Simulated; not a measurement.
**Geometry relaxation of GeSiS₄ (part 1 of 2)**

GeSiS₄ (6 atoms in the cell), computed with DFT, r2SCAN+rVV10, plane waves, PAW, no spin polarisation.

The structure was built on a prototype by a generator; it need not be a known phase. The geometry comes from this level: PBEsol.

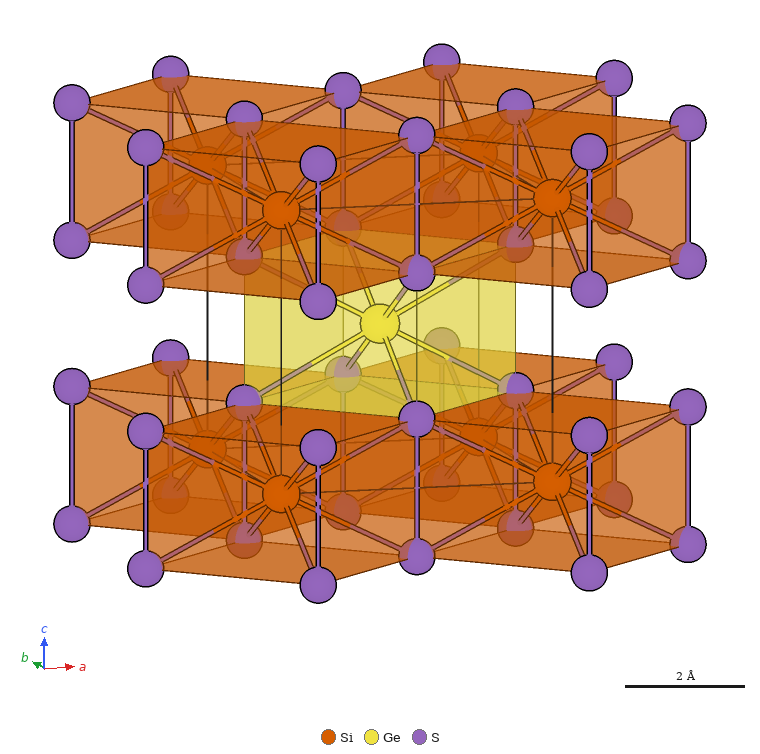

The structure as given in the input (polyhedral view of the cell of the calculation, seen slightly off an axis; polyhedra are completed across the faces of the cell). An atom can appear more than once, as a periodic image.

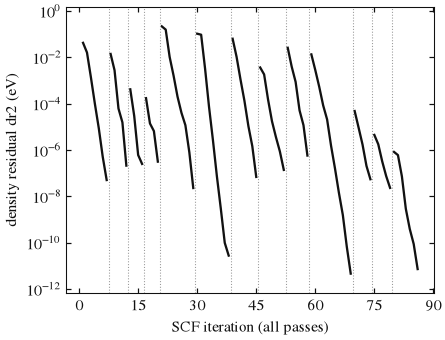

Convergence of the self-consistent field: density residual dr2 against the SCF iteration. The dotted lines part the SCF passes of the relaxation: geometry steps, rejected trials and re-solves on a re-selected basis. The 13 passes take 4 to 11 iterations each, 86 in all.

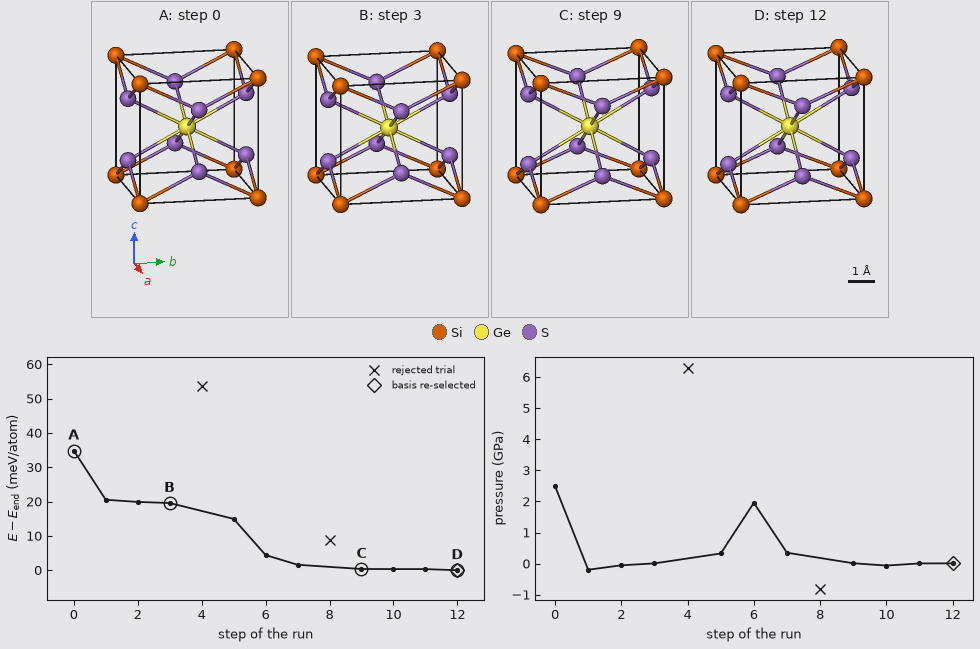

Frames of the relaxation (ball-and-stick view of the cell of the calculation, seen slightly off an axis) above the curves, on which the letters mark them (the first geometry is step 0 here and step 1 in the log).

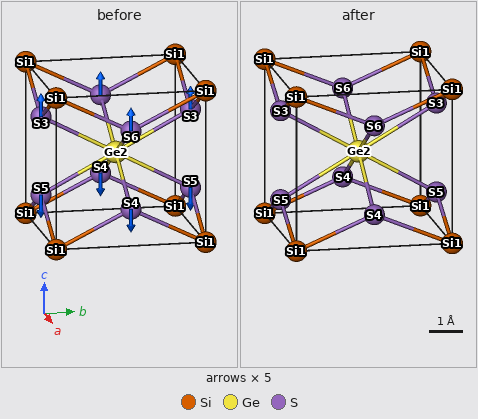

Before (left) and after (right) the relaxation, at one scale (ball-and-stick view of the cell of the calculation, seen slightly off an axis). The blue arrows give the displacements (without the part carried along by the change of the cell), magnified 5 times. The largest moves relative to the cell, 0.15 Å, are those of S3, S4, S5 and S6. Ge and Si stay in place. The volume changes by +10.3 %, with a = b 4.762 → 4.960 Å (+4.2 %), c 4.875 → 4.955 Å (+1.6 %). Among the contacts that change: S3–S5 2.362 → 2.095 Å, Ge2–S3 2.692 → 2.863 Å, Si1–S3 2.658 → 2.692 Å. Among the angles that change: Si1–S5–Si1 127.2° → 134.2°, Ge2–S5–Ge2 124.3° → 120.1°, Si1–S5–S3 63.6° → 67.1°. The space group stays P4/mmm (No. 123). After 11 geometry steps the energy has fallen by 34.5 meV per atom. Largest force component: 0.22 eV/Å at the start, 0.0046 eV/Å at the end. Pressure: 2.49 GPa at the start and 0.01 GPa at the end. The line search rejected the trial steps at points 4, 8 (counted from 0) and went back. A last SCF at the same geometry on a re-selected plane-wave basis shifts the energy by −0.3 meV per atom. (Atoms are counted from 1 in the order of the input.)

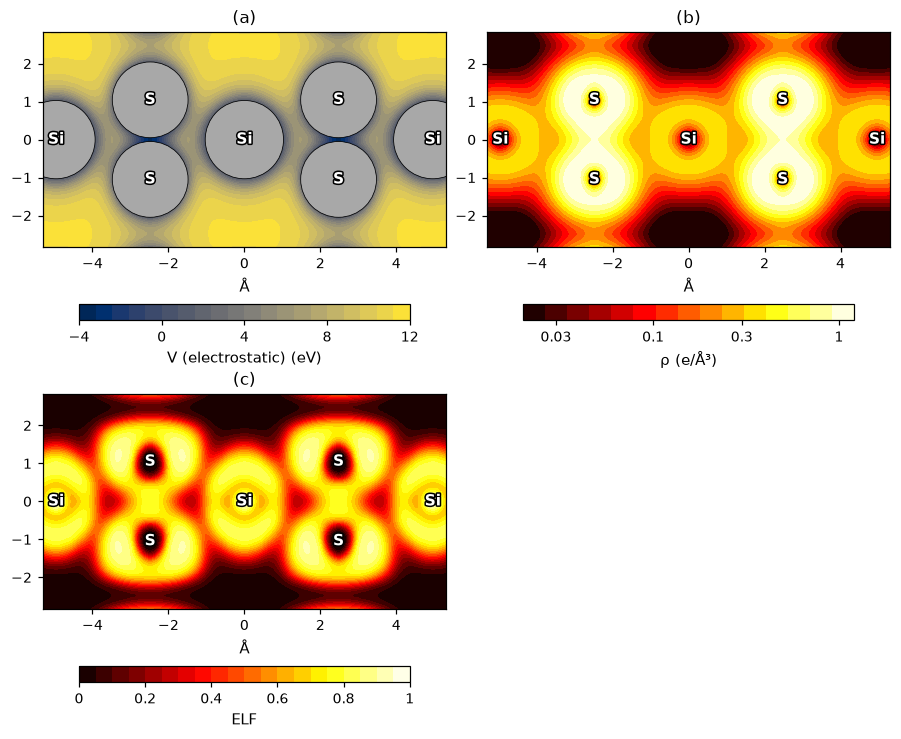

(a) electrostatic potential energy of an electron; (b) valence charge density (pseudo); (c) electron localisation function on the (100) plane of the conventional cell. Grey discs, where drawn, cover atomic cores. Atoms in the plane: Si and S. S–S (2.09 Å): ρ is about 0.92 e/Å³ halfway, a local maximum along the line; the ELF peaks at about 0.80 between the atoms (localised, shared-pair bonding). Si–S (2.69 Å): the density is about 0.3 e/Å³ at the midpoint; the ELF peaks at about 0.85 between the atoms. Away from the nuclei the density in this plane falls to 0.009 e/Å³ at its lowest. Outside the cores the potential energy rises away from the atoms and is highest about 2.4 Å from the nearest atoms; outside the discs it spans about 15 eV, and its zero is arbitrary. Core electrons are frozen (PAW), so the fields are smoothed inside the atomic spheres.

The input that produced these results follows, with the program's output.

### Input file
```yaml
crystal:
  lattice:
    - [4.762108382, 0.0, 0.0]
    - [0.0, 4.762108382, 0.0]
    - [0.0, 0.0, 4.8751768294]
  atoms:
    - { symbol: Si, position: [0.0, 0.0, 0.0] }
    - { symbol: Ge, position: [0.5, 0.5, 0.5] }
    - { symbol: S, position: [0.5, 0.0, 0.7577865397] }
    - { symbol: S, position: [0.0, 0.5, 0.2422134603] }
    - { symbol: S, position: [0.5, 0.0, 0.2422134603] }
    - { symbol: S, position: [0.0, 0.5, 0.7577865397] }
kpoints:
  mp_grid: { grid: [6, 6, 6] }
hamiltonian:
  xc: r2scan
  dispersion: rvv10
scf:
  occupations: { method: fermi_dirac, width: 0.03 }
relax:
  f_tol: 0.01
  cell: {}
  max_steps: 120
output:
  write_density: true
  write_potential: true
  elf: true
  volumetric_format: npy
```

Command:
```bash
dft run input.yaml --threads 2 --pin off --max-ram 2211MiB --backend cpu --events-out ev --progress --plain --runs-dir out
```

### Log
```
Engine: dft, aarch64-unknown-linux-gnu
Pseudopotentials: kind: paw
Pseudopotential: Si, paw, valence charge 4, recommended cutoff 500 eV (meta_gga), Si.paw
Pseudopotential: Ge, paw, valence charge 14, recommended cutoff 500 eV (meta_gga), Ge.paw
Pseudopotential: S, paw, valence charge 6, recommended cutoff 500 eV (meta_gga), S.paw
Functional definition: r2SCAN+rVV10
  parameter k0 = 0.174
  parameter k1 = 0.065
  parameter a1 = 4.9479
  exchange = r2scan_x(k0 = k0, k1 = k1, a1 = a1)
  correlation = r2scan_c + rvv10(11.95, 0.0093)
Crystal: 6 atoms, lattice volume = 110.558 Å³
Basis set: ecut = 500 eV, 2825 PW (Γ), exchange–correlation on 160×160×160 points (64 copies of the dense FFT grid, shifted against one another)
Bands: 27, of which v1, the nominal top of the filled ones, is band 21 counted from 1 (20 counted from 0)
Symmetry: 16 space group operations
Space group: P4/mmm (ITA 123), of the structure as read, at distance tolerance 4.8e-5 Å
k-points: 40 of 216
Non-local potential: Si, projectors of the file, l = 0: 2, l = 1: 2, l = 2: 2
Non-local potential: Ge, projectors of the file, l = 0: 2, l = 1: 2, l = 2: 3, l = 3: 1
Non-local potential: S, projectors of the file, l = 0: 2, l = 1: 2, l = 2: 2
PAW form: soft (Blöchl's): semilocal exchange-correlation on the pseudo side does not see the compensation charge
rVV10 density: all electrons in the spheres
PAW frozen core: Si, regenerated for the run's functional (the file was generated under x = pbe(κ = 0.804, μ = 0.2195149727645171), c = pbe(β = 0.06672455060314922))
PAW frozen core: Ge, regenerated for the run's functional (the file was generated under x = pbe(κ = 0.804, μ = 0.2195149727645171), c = pbe(β = 0.06672455060314922))
PAW frozen core: S, regenerated for the run's functional (the file was generated under x = pbe(κ = 0.804, μ = 0.2195149727645171), c = pbe(β = 0.06672455060314922))
PAW one-centre angular grid: Si, 302 points (default); XC on 160 Gauss nodes
PAW one-centre angular grid: Ge, 590 points (default); XC on 160 Gauss nodes
PAW one-centre angular grid: S, 302 points (default); XC on 160 Gauss nodes
Initial density: superposition of atomic densities (neutral atoms: chi_scale 0, normalization atom), corrected by the library's trained network
Initial wavefunctions: pseudopotential atomic-orbital guess
Functional: x = r2scan, c = r2scan + rvv10(b = 11.95, C = 0.0093); τ floored in thin density (d = 2e-4 eV/Å³)
SCF iter   1: F=—  HF=-8559.255531 eV  |F-HF|=—  |Δ(HF+E_count)|=         —  Δρ=6.99e-3  dr2=4.20e-2  dr2_τ=1.53e-2  ethr=1.77e-3  ⟨swp⟩=6.2  Hψ=5239  notcnv=0
preconditioner: auto → LDOS  [metal: Δε(μ)=0.055 eV  Ē_g=9.541 eV  σ=0.030 eV  W_gap=0.40  n_scr=26 (ndim 8)  ℏωp=20.0 eV  f_vac=0.015  D(μ)=2.05/eV (n_scr^D=6)  β→1.0]
SCF iter   2: F=—  HF=-8559.327430 eV  |F-HF|=—  |Δ(HF+E_count)|=   7.19e-2  Δρ=2.99e-3  dr2=1.60e-2  dr2_τ=5.96e-4  ethr=1.00e-4  ⟨swp⟩=2.9  Hψ=2557  notcnv=0  defer=42
preconditioner: auto → Kerker (q_TF=auto, 2.322 Å⁻¹)  [metal: Δε(μ)=0.059 eV  Ē_g=9.538 eV  σ=0.030 eV  W_gap=0.45  n_scr=26 (ndim 8)  ℏωp=20.0 eV  f_vac=0.009  D(μ)=2.09/eV (n_scr^D=14)  β→0.5]
SCF iter   3: F=—  HF=-8559.320003 eV  |F-HF|=—  |Δ(HF+E_count)|=   7.43e-3  Δρ=1.15e-3  dr2=1.35e-3  dr2_τ=1.52e-5  ethr=3.82e-5  ⟨swp⟩=2.0  Hψ=2073  notcnv=0  defer=42
SCF iter   4: F=—  HF=-8559.319953 eV  |F-HF|=—  |Δ(HF+E_count)|=   4.99e-5  Δρ=2.67e-4  dr2=9.95e-5  dr2_τ=7.12e-6  ethr=3.22e-6  ⟨swp⟩=2.0  Hψ=1780  notcnv=0  defer=42
SCF iter   5: F=—  HF=-8559.319944 eV  |F-HF|=—  |Δ(HF+E_count)|=   9.48e-6  Δρ=8.95e-5  dr2=8.64e-6  dr2_τ=1.23e-7  ethr=2.37e-7  ⟨swp⟩=2.0  Hψ=1843  notcnv=0  defer=42
SCF iter   6: F=—  HF=-8559.319946 eV  |F-HF|=—  |Δ(HF+E_count)|=   2.35e-6  Δρ=1.56e-5  dr2=5.08e-7  dr2_τ=5.90e-9  ethr=2.06e-8  ⟨swp⟩=2.5  Hψ=1821  notcnv=0  defer=42
SCF iter   7: F=-8559.319946 eV  HF=-8559.319946 eV  |F-HF|=1.31e-8  |Δ(HF+E_count)|=   1.15e-7  Δρ=4.94e-6  dr2=5.04e-8  dr2_τ=5.27e-10  ethr=2.38e-10  ⟨swp⟩=8.4  Hψ=6779  notcnv=0
SCF 1 converged in 7 iterations: F = -8559.319946 eV  dr2 = 5.04e-8
  greatest PAW one-centre occupation: 0.998 electrons in one spin orbital (limit 2), on the Ge atom at site 1 (counted from 0), in its partial waves of l = 2
relax step   1: F+E_penalty+E_count = -8559.31994616 eV  Δ(F+E_penalty+E_count) = +0.000e0 eV  max|allowed force component| = 2.175e-1 eV/Å  Δτ_max = 0.0000 Å  P = +2.494 GPa  Ω = 110.558 Å³  (7 SCF iters, dr2 threshold 1.00e-7 eV, accepted)
Crystal: 6 atoms, lattice volume = 115.595 Å³
Basis set: ecut = 500 eV, 2945 PW (Γ), exchange–correlation on 160×160×160 points (64 copies of the dense FFT grid, shifted against one another)
rVV10 density: all electrons in the spheres
Initial density: handed on by an earlier stage of this run
Initial wavefunctions: those handed on with the density
iter 1 solved again at ethr=3.02e-5 eV; its pass at ethr=3.10e-3 eV (dr2=1.27e-2 eV) is discarded
SCF iter   1: F=—  HF=-8559.355839 eV  |F-HF|=—  |Δ(HF+E_count)|=         —  Δρ=2.69e-3  dr2=1.39e-2  dr2_τ=9.52e-3  ethr=3.02e-5  ⟨swp⟩=2.1  Hψ=6150  notcnv=0
preconditioner: auto → LDOS  [metal: Δε(μ)=0.025 eV  Ē_g=9.349 eV  σ=0.030 eV  W_gap=0.20  n_scr=26 (ndim 8)  ℏωp=19.5 eV  f_vac=0.014  D(μ)=1.70/eV (n_scr^D=6)  β→1.0]
SCF iter   2: F=—  HF=-8559.406583 eV  |F-HF|=—  |Δ(HF+E_count)|=   5.07e-2  Δρ=1.22e-3  dr2=2.76e-3  dr2_τ=2.03e-4  ethr=3.02e-5  ⟨swp⟩=3.1  Hψ=2155  notcnv=0
SCF iter   3: F=—  HF=-8559.405864 eV  |F-HF|=—  |Δ(HF+E_count)|=   7.19e-4  Δρ=2.49e-4  dr2=6.14e-5  dr2_τ=1.85e-6  ethr=6.56e-6  ⟨swp⟩=2.0  Hψ=1912  notcnv=0
SCF iter   4: F=—  HF=-8559.405913 eV  |F-HF|=—  |Δ(HF+E_count)|=   4.90e-5  Δρ=1.27e-4  dr2=1.55e-5  dr2_τ=1.80e-7  ethr=1.46e-7  ⟨swp⟩=2.0  Hψ=1910  notcnv=0
SCF iter   5: F=-8559.405893 eV  HF=-8559.405894 eV  |F-HF|=7.18e-8  |Δ(HF+E_count)|=   1.95e-5  Δρ=2.15e-5  dr2=2.11e-7  dr2_τ=1.07e-8  ethr=1.43e-9  ⟨swp⟩=7.3  Hψ=7807  notcnv=0
SCF 2 converged in 5 iterations: F = -8559.405893 eV  dr2 = 2.11e-7
[... from here on the iterations of each SCF are left out, up to the last one ...]
relax step   2: F+E_penalty+E_count = -8559.40589343 eV  Δ(F+E_penalty+E_count) = -8.595e-2 eV  max|allowed force component| = 1.231e-1 eV/Å  Δτ_max = 0.0047 Å  P = -0.195 GPa  Ω = 115.595 Å³  energy of the carried Pulay correction = -8.534e-4 eV  (5 SCF iters, dr2 threshold 6.00e-7 eV, accepted)
Crystal: 6 atoms, lattice volume = 115.650 Å³
rVV10 density: all electrons in the spheres
preconditioner: auto → LDOS  [metal: Δε(μ)=0.063 eV  Ē_g=9.366 eV  σ=0.030 eV  W_gap=0.48  n_scr=26 (ndim 8)  ℏωp=19.5 eV  f_vac=0.011  D(μ)=2.05/eV (n_scr^D=6)  β→1.0]
SCF 3 converged in 4 iterations: F = -8559.409733 eV  dr2 = 2.50e-7
relax step   3: F+E_penalty+E_count = -8559.40973260 eV  Δ(F+E_penalty+E_count) = -3.839e-3 eV  max|allowed force component| = 8.136e-2 eV/Å  Δτ_max = 0.0040 Å  P = -0.052 GPa  Ω = 115.650 Å³  energy of the carried Pulay correction = -8.625e-4 eV  (4 SCF iters, dr2 threshold 6.00e-7 eV, accepted)
Crystal: 6 atoms, lattice volume = 115.640 Å³
rVV10 density: all electrons in the spheres
preconditioner: auto → LDOS  [metal: Δε(μ)=0.052 eV  Ē_g=9.368 eV  σ=0.030 eV  W_gap=0.39  n_scr=26 (ndim 8)  ℏωp=19.5 eV  f_vac=0.011  D(μ)=2.23/eV (n_scr^D=18)  β→1.0]
SCF 4 converged in 4 iterations: F = -8559.411617 eV  dr2 = 3.13e-7
relax step   4: F+E_penalty+E_count = -8559.41161725 eV  Δ(F+E_penalty+E_count) = -1.885e-3 eV  max|allowed force component| = 7.729e-2 eV/Å  Δτ_max = 0.0059 Å  P = +0.009 GPa  Ω = 115.640 Å³  energy of the carried Pulay correction = -8.608e-4 eV  (4 SCF iters, dr2 threshold 4.14e-7 eV, accepted)
Crystal: 6 atoms, lattice volume = 116.609 Å³
Basis set: ecut = 500 eV, 2953 PW (Γ), exchange–correlation on 160×160×160 points (64 copies of the dense FFT grid, shifted against one another)
rVV10 density: all electrons in the spheres
preconditioner: auto → LDOS  [metal: Δε(μ)=0.023 eV  Ē_g=9.825 eV  σ=0.030 eV  W_gap=0.19  n_scr=26 (ndim 8)  ℏωp=19.5 eV  f_vac=0.020  D(μ)=1.17/eV (n_scr^D=6)  β→1.0]
preconditioner: auto → Kerker (q_TF=auto, 2.301 Å⁻¹)  [metal: Δε(μ)=0.034 eV  Ē_g=9.780 eV  σ=0.030 eV  W_gap=0.27  n_scr=26 (ndim 8)  ℏωp=19.5 eV  f_vac=0.021  D(μ)=0.77/eV (n_scr^D=0)  β→0.5]
SCF 5 converged in 9 iterations: F = -8559.207034 eV  dr2 = 2.28e-8
relax step   5: F+E_penalty+E_count = -8559.20703402 eV  Δ(F+E_penalty+E_count) = +2.046e-1 eV  max|allowed force component| = 2.366e0 eV/Å  Δτ_max = 0.1953 Å  P = +6.305 GPa  Ω = 116.609 Å³  energy of the carried Pulay correction = -1.021e-3 eV  (9 SCF iters, dr2 threshold 3.73e-7 eV, rejected (line search))
Crystal: 6 atoms, lattice volume = 116.323 Å³
rVV10 density: all electrons in the spheres
preconditioner: auto → LDOS  [metal: Δε(μ)=0.058 eV  Ē_g=9.367 eV  σ=0.030 eV  W_gap=0.44  n_scr=26 (ndim 8)  ℏωp=19.5 eV  f_vac=0.015  D(μ)=1.79/eV (n_scr^D=6)  β→1.0]
SCF 6 converged in 9 iterations: F = -8559.439326 eV  dr2 = 2.77e-11
relax step   6: F+E_penalty+E_count = -8559.43932614 eV  Δ(F+E_penalty+E_count) = -2.771e-2 eV  max|allowed force component| = 2.299e-1 eV/Å  Δτ_max = 0.0518 Å  P = +0.327 GPa  Ω = 116.323 Å³  energy of the carried Pulay correction = -9.735e-4 eV  (9 SCF iters, accepted)
Crystal: 6 atoms, lattice volume = 118.418 Å³
Basis set: ecut = 500 eV, 2971 PW (Γ), exchange–correlation on 160×160×160 points (64 copies of the dense FFT grid, shifted against one another)
rVV10 density: all electrons in the spheres
preconditioner: auto → Resta (q_TF=auto, 2.295 Å⁻¹)  ε∞=5.1  [insulator: Δε(μ)=0.076 eV  Ē_g=9.549 eV  σ=0.030 eV  W_gap=0.53  n_scr=26 (ndim 8)  ℏωp=19.3 eV  f_vac=0.018  D(μ)=0.80/eV (n_scr^D=0)  ε∞_Penn≈5.1]
SCF 7 converged in 7 iterations: F = -8559.502542 eV  dr2 = 6.87e-8
relax step   7: F+E_penalty+E_count = -8559.50254169 eV  Δ(F+E_penalty+E_count) = -6.322e-2 eV  max|allowed force component| = 2.043e-1 eV/Å  Δτ_max = 0.0900 Å  P = +1.955 GPa  Ω = 118.418 Å³  energy of the carried Pulay correction = -1.315e-3 eV  (7 SCF iters, dr2 threshold 6.00e-7 eV, accepted)
Crystal: 6 atoms, lattice volume = 120.306 Å³
Basis set: ecut = 500 eV, 3071 PW (Γ), exchange–correlation on 160×160×160 points (64 copies of the dense FFT grid, shifted against one another)
rVV10 density: all electrons in the spheres
preconditioner: auto → LDOS  [metal: Δε(μ)=0.043 eV  Ē_g=9.413 eV  σ=0.030 eV  W_gap=0.32  n_scr=26 (ndim 8)  ℏωp=19.2 eV  f_vac=0.020  D(μ)=1.11/eV (n_scr^D=6)  β→1.0]
preconditioner: auto → Kerker (q_TF=auto, 2.289 Å⁻¹)  [metal: Δε(μ)=0.053 eV  Ē_g=9.415 eV  σ=0.030 eV  W_gap=0.41  n_scr=26 (ndim 8)  ℏωp=19.2 eV  f_vac=0.019  D(μ)=1.04/eV (n_scr^D=0)  β→0.5]
SCF 8 converged in 7 iterations: F = -8559.519570 eV  dr2 = 1.38e-7
relax step   8: F+E_penalty+E_count = -8559.51956952 eV  Δ(F+E_penalty+E_count) = -1.703e-2 eV  max|allowed force component| = 2.071e-1 eV/Å  Δτ_max = 0.0189 Å  P = +0.352 GPa  Ω = 120.306 Å³  energy of the carried Pulay correction = -1.618e-3 eV  (7 SCF iters, dr2 threshold 6.00e-7 eV, accepted)
Crystal: 6 atoms, lattice volume = 125.962 Å³
Basis set: ecut = 500 eV, 3183 PW (Γ), exchange–correlation on 160×160×160 points (64 copies of the dense FFT grid, shifted against one another)
rVV10 density: all electrons in the spheres
preconditioner: auto → Kerker (q_TF=auto, 2.272 Å⁻¹)  [metal: Δε(μ)=0.062 eV  Ē_g=9.328 eV  σ=0.030 eV  W_gap=0.46  n_scr=26 (ndim 8)  ℏωp=18.7 eV  f_vac=0.026  D(μ)=0.90/eV (n_scr^D=0)]
preconditioner: auto → Resta (q_TF=auto, 2.272 Å⁻¹)  ε∞=5.0  [insulator: Δε(μ)=0.079 eV  Ē_g=9.319 eV  σ=0.030 eV  W_gap=0.56  n_scr=26 (ndim 8)  ℏωp=18.7 eV  f_vac=0.026  D(μ)=0.83/eV (n_scr^D=0)  ε∞_Penn≈5.0]
SCF 9 converged in 6 iterations: F = -8559.476818 eV  dr2 = 5.73e-7
relax step   9: F+E_penalty+E_count = -8559.47681843 eV  Δ(F+E_penalty+E_count) = +4.275e-2 eV  max|allowed force component| = 5.836e-1 eV/Å  Δτ_max = 0.0349 Å  P = -0.804 GPa  Ω = 125.962 Å³  energy of the carried Pulay correction = -2.496e-3 eV  (6 SCF iters, dr2 threshold 6.00e-7 eV, rejected (line search))
Crystal: 6 atoms, lattice volume = 121.725 Å³
rVV10 density: all electrons in the spheres
preconditioner: auto → Kerker (q_TF=auto, 2.285 Å⁻¹)  [metal: Δε(μ)=0.082 eV  Ē_g=9.379 eV  σ=0.030 eV  W_gap=0.46  n_scr=26 (ndim 8)  ℏωp=19.0 eV  f_vac=0.018  D(μ)=0.76/eV (n_scr^D=0)]
SCF 10 converged in 11 iterations: F = -8559.526974 eV  dr2 = 4.62e-12
```

Time and hardware: the r2SCAN+rVV10 relaxation behind this (6 atoms in its input) needed 2.4 min on 2 threads of Arm Neoverse V2, with a peak memory of 0.91 GiB. The host was shared, so the time is rough. The program was a development build.
